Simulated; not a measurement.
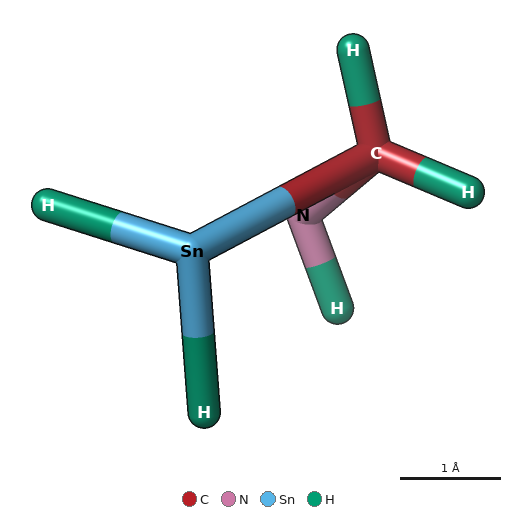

The structure as it stands in the input.

Input file:

```yaml
crystal:
  periodic: [false, false, false]
  atoms:
    - {symbol: C, position_ang: [-0.793233, 0.579654, -0.626372]}
    - {symbol: N, position_ang: [-0.118295, 0.971718, 0.405446]}
    - {symbol: Sn, position_ang: [0.863873, -1.314418, -0.262325]}
    - {symbol: H, position_ang: [-1.781845, 0.114668, -0.583112]}
    - {symbol: H, position_ang: [-0.429458, 0.855104, -1.616272]}
    - {symbol: H, position_ang: [-0.586666, 0.717857, 1.275234]}
    - {symbol: H, position_ang: [2.396086, -0.485970, -0.104647]}
    - {symbol: H, position_ang: [0.541737, -1.495713, 1.456348]}
basis:
  gaussian: {orbitals: def2-SVP}
hamiltonian: {xc: {name: r2SCAN}, dispersion: d4}
md: {timestep: 0.5 fs, n_steps: 30, ensemble: nve, temperature: 700, initial_velocities: maxwell_boltzmann, seed: 651}
```

Command:

```sh
dft run in.yaml --threads 2 --pin off --events-out ev --progress --plain --max-ram 4352MiB
```

Result (its end):

```
mean field -8436.19654553 eV, -310.0245047888 hartree, gradient 1.7e-5 eV, S^2 0.000000; 1 other end points of the search recorded, 0 dependent functions left out
the calculation of the forces begins
reference -8436.19655579 eV, -310.0245051659 hartree; 20, 20 occupied and 59, 59 virtual orbitals, 911 factors
md step    30: t =    15.00 fs  T =   247.2 K  F+E_penalty+E_count = -8436.23072014 eV  E_kin = 0.191700 eV  conserved = -8436.03902016 eV  (29 SCF iters)
Total energy: -8436.23073040 eV, -310.0257610597 hartree
Atom 0 at    -0.806731     0.656143    -0.627176 Å, force    -2.632625    -0.714545    -3.500716 eV/Å
Atom 1 at    -0.142274     0.990617     0.395261 Å, force     0.533859     0.086319     2.543256 eV/Å
Atom 2 at     0.870337    -1.324981    -0.257663 Å, force    -0.255690    -0.114250    -0.393396 eV/Å
Atom 3 at    -1.756311     0.014914    -0.701076 Å, force     0.808257     0.492058     0.694915 eV/Å
Atom 4 at    -0.699872     1.159240    -1.658822 Å, force     0.726138    -0.523420     1.281616 eV/Å
Atom 5 at    -0.531207     0.502404     1.248290 Å, force     0.450391     0.619437    -0.767872 eV/Å
Atom 6 at     2.388575    -0.442722    -0.348599 Å, force     0.024497    -0.002249     0.389830 eV/Å
Atom 7 at     0.471456    -1.457903     1.489779 Å, force     0.345172     0.156649    -0.247634 eV/Å
Dipole moment:    -0.401209    -0.048033    -0.088709 e Å
```

Self-consistency was reached.

The calculation behind this (8 atoms in its input) took 50 s of wall time on 2 threads of AMD EPYC 7R32. The host was shared with other jobs. The program was a development build.
